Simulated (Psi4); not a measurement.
**Geometry relaxation of BH$_{2}$ (part 1 of 3)**

System: BH$_{2}$, multiplicity 2.
Method: TPSSh/def2-SVP, UKS, dispersion D3(BJ) (Psi4 1.11).

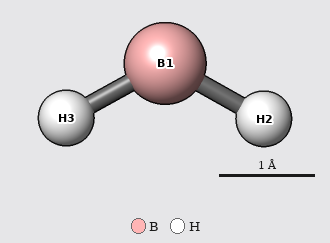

**Figure 1.** The structure as given in the input (ball-and-stick view, seen on its broad side; atoms are numbered from 1 in the order of the input).

The input (job.in)
```
memory 1.6 GB

molecule m {
  0 2
  B     -1.56507118     1.23758164    -1.31014712
  H     -2.73896905    -0.49397441    -2.15447675
  H     -2.07454134     3.38487743    -1.80298770
  units au
  symmetry c1
}

set basis def2-SVP
set reference uks
set geom_maxiter 50

E, wfn = opt("tpssh-d3(bj)", return_wfn=True)
```

Launch command:
```bash
psi4 -i job.in -o job.out -n 1
```

The program's output
```
Psi4 1.11 release

gradient() will perform analytic gradient computation.

   => Loading Basis Set <=

    Name: DEF2-SVP
    Role: ORBITAL
    Keyword: BASIS

   => TPSSH-D3(BJ): Empirical Dispersion <=

        s6 =       1.000000
        s8 =       2.238200
        a1 =       0.452900
        a2 =       4.655000

         ---------------------------------------------------------
                                   SCF
                              UKS Reference
                        1 Threads,   1525 MiB Core
         ---------------------------------------------------------

  ==> Geometry <==

    Molecular point group: c1
    Full point group: Cs

    Geometry (in Bohr), charge = 0, multiplicity = 2:

       Center              X                  Y                   Z               Mass
    ------------   -----------------  -----------------  -----------------  -----------------
         B            0.166342280689    -0.032187415352    -0.000000000000    11.009305360000
         H           -1.278440221284    -1.764763130745     0.000000000000     1.007825032230
         H           -0.538653920874     2.116372857658     0.000000000000     1.007825032230

  Running in c1 symmetry.

  Rotational constants: A =     29.47870  B =      7.65281  C =      6.07557 [cm^-1]
  Rotational constants: A = 883749.23647  B = 229425.55041  C = 182140.89772 [MHz]
  Nuclear repulsion =    4.680630846790967

  Charge       = 0
  Multiplicity = 2
  Electrons    = 7
  Nalpha       = 4
  Nbeta        = 3

  ==> Algorithm <==

  SCF Algorithm Type is DF.
  DIIS enabled.
  MOM disabled.
  Fractional occupation disabled.
  Guess Type is SAD.
  Energy threshold   = 1.00e-08
  Density threshold  = 1.00e-08
  Integral threshold = 1.00e-12

  ==> Primary Basis <==

  Basis Set: DEF2-SVP
    Blend: DEF2-SVP
    Number of shells: 12
    Number of basis functions: 24
    Number of Cartesian functions: 25
    Spherical Harmonics?: true
    Max angular momentum: 2

  ==> DFT Potential <==

   => LibXC <=

    Version 7.1.2

   => Composite Functional: TPSSH-D3BJ2B <=

    TPSSh-d3bj2b Hyb-GGA Exchange-Correlation Functional

    Deriv               =              1
    GGA                 =           TRUE
    Meta                =           TRUE

    Exchange Hybrid     =           TRUE
    MP2 Hybrid          =          FALSE

   => Exchange Functionals <=

    0.9000   Tao, Perdew, Staroverov & Scuseria

   => Exact (HF) Exchange <=

    0.1000               HF

   => Correlation Functionals <=

    1.0000   Tao, Perdew, Staroverov & Scuseria

   => LibXC Density Thresholds  <==

    XC_HYB_MGGA_XC_TPSSH:  1.00E-15

   => Molecular Quadrature <=

    Radial Scheme          =       TREUTLER
    Pruning Scheme         =           NONE
    Nuclear Scheme         =       TREUTLER

    Blocking Scheme        =         OCTREE
    BS radius alpha        =              1
    Pruning alpha          =              1
    Radial Points          =             75
    Spherical Points       =            302
    Total Points           =          65850
    Total Blocks           =            552
    Max Points             =            256
    Max Functions          =             24
    Weights Tolerance      =       1.00E-15

   => Loading Basis Set <=

    Name: (DEF2-SVP AUX)
    Role: JKFIT
    Keyword: DF_BASIS_SCF

  ==> Integral Setup <==

  DFHelper Memory: AOs need 0.001 GiB; user supplied 1.003 GiB.
  SCF_SUBTYPE=INCORE selected. In-core MEM_DF algorithm will be used.
  Using in-core AOs.

  ==> MemDFJK: Density-Fitted J/K Matrices <==

    J tasked:                   Yes
    K tasked:                   Yes
    wK tasked:                   No
    Memory [MiB]:              1027
    Algorithm:                 Core
    Schwarz Cutoff:           1E-12
    Mask sparsity (%):       0.0000
    Fitting Condition:        1E-10

   => Auxiliary Basis Set <=

  Basis Set: (DEF2-SVP AUX)
    Blend: DEF2-UNIVERSAL-JKFIT
    Number of shells: 37
    Number of basis functions: 111
    Number of Cartesian functions: 129
    Spherical Harmonics?: true
    Max angular momentum: 4

  Cached 100.0% of DFT collocation blocks in 0.114 [GiB].

  Minimum eigenvalue in the overlap matrix is 2.2819411377E-02.
  Reciprocal condition number of the overlap matrix is 6.1556290875E-03.
    Using symmetric orthogonalization.

  ==> Pre-Iterations <==

  SCF Guess: Superposition of Atomic Densities via on-the-fly atomic UHF (no occupation information).

   -------------------------
    Irrep   Nso     Nmo
   -------------------------
     A         24      24
   -------------------------
    Total      24      24
   -------------------------

  ==> Iterations <==

                           Total Energy        Delta E     RMS |[F,P]|

   @DF-UKS iter SAD:   -25.48654132167499   -2.54865e+01   0.00000e+00
   @DF-UKS iter   1:   -25.90092362382602   -4.14382e-01   5.94509e-03 ADIIS/DIIS
   @DF-UKS iter   2:   -25.91661809830002   -1.56945e-02   2.82214e-03 ADIIS/DIIS
   @DF-UKS iter   3:   -25.92080697561573   -4.18888e-03   3.04618e-04 ADIIS/DIIS
   @DF-UKS iter   4:   -25.92085197064338   -4.49950e-05   5.67509e-05 DIIS
   @DF-UKS iter   5:   -25.92085352825250   -1.55761e-06   6.86907e-06 DIIS
   @DF-UKS iter   6:   -25.92085355122478   -2.29723e-08   1.02225e-06 DIIS
   @DF-UKS iter   7:   -25.92085355188651   -6.61728e-10   1.31988e-07 DIIS
   @DF-UKS iter   8:   -25.92085355190108   -1.45661e-11   2.81093e-08 DIIS
   @DF-UKS iter   9:   -25.92085355190186   -7.88702e-13   4.67543e-09 DIIS
  Energy and wave function converged.

  ==> Post-Iterations <==

   Electrons on quadrature grid:
      Nalpha   =    4.0000000013 ; deviation = 1.266e-09
      Nbeta    =    2.9999999673 ; deviation = -3.273e-08
      Ntotal   =    6.9999999685 ; deviation = -3.146e-08

   @Spin Contamination Metric:   1.157265657E-03
   @S^2 Expected:                7.500000000E-01
   @S^2 Observed:                7.511572657E-01
   @S   Expected:                5.000000000E-01
   @S   Observed:                5.000000000E-01

    Orbital Energies [Eh]
    ---------------------

    Alpha Occupied:

       1A     -6.754909     2A     -0.491225     3A     -0.355516
       4A     -0.212237

    Alpha Virtual:

       5A     -0.100064     6A      0.140105     7A      0.144950
       8A      0.186982     9A      0.251985    10A      0.279051
      11A      0.313409    12A      0.654848    13A      0.663648
      14A      0.911468    15A      0.959970    16A      0.978719
      17A      1.313409    18A      1.330727    19A      1.704887
      20A      1.724008    21A      1.869105    22A      2.035962
      23A      2.531667    24A      2.570903

    Beta Occupied:

       1A     -6.742185     2A     -0.468486     3A     -0.348142

    Beta Virtual:

       4A     -0.081017     5A     -0.070561     6A      0.153104
       7A      0.173580     8A      0.199631     9A      0.262300
      10A      0.334694    11A      0.342037    12A      0.689481
      13A      0.725440    14A      0.953951    15A      1.022512
      16A      1.047134    17A      1.368016    18A      1.394970
      19A      1.755821    20A      1.763746    21A      1.903904
      22A      2.076283    23A      2.615677    24A      2.659938

    Final Occupation by Irrep:
              A
    DOCC [     3 ]
    SOCC [     1 ]
    NA   [     4 ]
    NB   [     3 ]

  @DF-UKS Final Energy:   -25.92085355190186

   => Energetics <=

    Nuclear Repulsion Energy =              4.6806308467909670
    One-Electron Energy =                 -42.8809146811200463
    Two-Electron Energy =                  16.5628344117348618
    DFT Exchange-Correlation Energy =      -4.2827774591539152
    Empirical Dispersion Energy =          -0.0006266701537304
    VV10 Nonlocal Energy =                  0.0000000000000000
    Total Energy =                        -25.9208535519018639

  UHF NO Occupations:
  HONO-2 :    2  A 1.9998981
  HONO-1 :    3  A 1.9995234
  HONO-0 :    4  A 1.0000000
  LUNO+0 :    5  A 0.0004766
  LUNO+1 :    6  A 0.0001019
  LUNO+2 :    7  A 0.0000002
  LUNO+3 :    8  A 0.0000000

Computation Completed

Properties will be evaluated at   0.000000,   0.000000,   0.000000 [a0]

Properties computed using the SCF density matrix

 Multipole Moments:

 ------------------------------------------------------------------------------------
     Multipole            Electronic (a.u.)      Nuclear  (a.u.)        Total (a.u.)
 ------------------------------------------------------------------------------------

 L = 1.  Multiply by 2.5417464519 to convert [e a0] to [Debye]
 Dipole X            :          0.8060897           -0.9853827           -0.1792930
 Dipole Y            :         -0.1577048            0.1906727            0.0329678
 Dipole Z            :         -0.0000000            0.0000000           -0.0000000
 Magnitude           :                                                    0.1822988

 ------------------------------------------------------------------------------------

	total time  =          4 seconds =       0.07 minutes

         ------------------------------------------------------------
                                   SCF GRAD
         ------------------------------------------------------------

  ==> Geometry <==

    Molecular point group: c1
    Full point group: Cs

    Geometry (in Bohr), charge = 0, multiplicity = 2:

       Center              X                  Y                   Z               Mass
    ------------   -----------------  -----------------  -----------------  -----------------
         B            0.166342280689    -0.032187415352    -0.000000000000    11.009305360000
         H           -1.278440221284    -1.764763130745     0.000000000000     1.007825032230
         H           -0.538653920874     2.116372857658     0.000000000000     1.007825032230

  Nuclear repulsion =    4.680630846790967

  ==> Basis Set <==

  Basis Set: DEF2-SVP
    Blend: DEF2-SVP
    Number of shells: 12
    Number of basis functions: 24
    Number of Cartesian functions: 25
    Spherical Harmonics?: true
    Max angular momentum: 2

  ==> DFJKGrad: Density-Fitted SCF Gradients <==

    Gradient:                    1
    J tasked:                  Yes
    K tasked:                  Yes
    wK tasked:                  No
    Integrals threads:           1
    Memory [MiB]:             1144
    Schwarz Cutoff:          1E-12
    Fitting Condition:       1E-10

   => Auxiliary Basis Set <=

  Basis Set: (DEF2-SVP AUX)
    Blend: DEF2-UNIVERSAL-JKFIT
    Number of shells: 37
    Number of basis functions: 111
    Number of Cartesian functions: 129
    Spherical Harmonics?: true
    Max angular momentum: 4

   => Molecular Quadrature <=

    Radial Scheme          =       TREUTLER
    Pruning Scheme         =           NONE
    Nuclear Scheme         =       TREUTLER

    Blocking Scheme        =         OCTREE
    BS radius alpha        =              1
    Pruning alpha          =              1
    Radial Points          =             75
    Spherical Points       =            302
    Total Points           =          65850
    Total Blocks           =            552
    Max Points             =            256
    Max Functions          =             24
    Weights Tolerance      =       1.00E-15

  -Total Gradient:
     Atom            X                  Y                   Z
    ------   -----------------  -----------------  -----------------
       1        0.003391343649    -0.001896461091    -0.000000000000
       2        0.000025744787     0.008196857020     0.000000000000
       3       -0.003424165511    -0.006298786793    -0.000000000000

	total time  =          0 seconds =       0.00 minutes

    			-----------------------------------------

    			 OPTKING 3.0: for geometry optimizations

    			        with contributions from

    			-----------------------------------------

	                            ===> Fragment 1 <==

	 Z (Atomic Numbers)          Masses                          Geom
	       5.000000            11.009305          0.16634228 -0.03218742 -0.00000000
	       1.000000             1.007825         -1.27844022 -1.76476313  0.00000000
	       1.000000             1.007825         -0.53865392  2.11637286  0.00000000

	 - Coordinate -           - BOHR/RAD -       - ANG/DEG -
	 R(1,2)           =         2.255929           1.193786
	 R(1,3)           =         2.261268           1.196611
	 B(2,1,3)         =         2.129469         122.009561

	        --- Internal Coordinate Step in ANG or DEG, aJ/ANG or AJ/DEG ---
	-------------------------------------------------------------------------------
	           Coordinate      Previous         Force          Change          New
	           ----------      --------        ------          ------        ------
	               R(1,2)       1.19379        0.05201        0.01324       1.20702
	               R(1,3)       1.19661        0.04052        0.01040       1.20701
	             B(2,1,3)     122.00956        0.00090        4.19379     126.20335
	-------------------------------------------------------------------------------

	                                 ==> Convergence Check <==

	Measures of convergence in internal coordinates in au.

	Criteria marked as inactive (o), active & met (*), and active & unmet ( ).

	----------------------------------------------------------------------------------------------~
	   Step    Total Energy     Delta E     Max Force     RMS Force      Max Disp      RMS Disp   ~
	----------------------------------------------------------------------------------------------~
	  Convergence Criteria     1.00e-06 *    3.00e-04 *             o    1.20e-03 *             o~
	----------------------------------------------------------------------------------------------~
	     1     -25.92085355   -2.59e+01      1.18e-02      8.23e-03 o    7.32e-02      4.61e-02 o  ~
	----------------------------------------------------------------------------------------------

Next Geometry in Ang
	Fragment 1 (Ang)

	    B   0.0664094228  -0.0119012129  -0.0000000000
	    H  -0.6717796281  -0.9668791306   0.0000000000
	    H  -0.2681700602   1.1478113514   0.0000000000

    Structure for next step:
    Molecular point group: c1
    Full point group: Cs

    Geometry (in Bohr), charge = 0, multiplicity = 2:

    B            0.156860570099    -0.029936367795    -0.000000000000
    H           -1.238114564894    -1.834583088126     0.000000000000
    H           -0.475403019947     2.161602763050     0.000000000000

gradient() will perform analytic gradient computation.

  ==> Geometry <==

    Molecular point group: c1
    Full point group: Cs

    Geometry (in Bohr), charge = 0, multiplicity = 2:
```

Timing: the Psi4 run behind this (3 atoms in its input) needed 12 s of wall time on one thread of AMD EPYC 9R45 (Zen 5). The host was shared with other jobs.
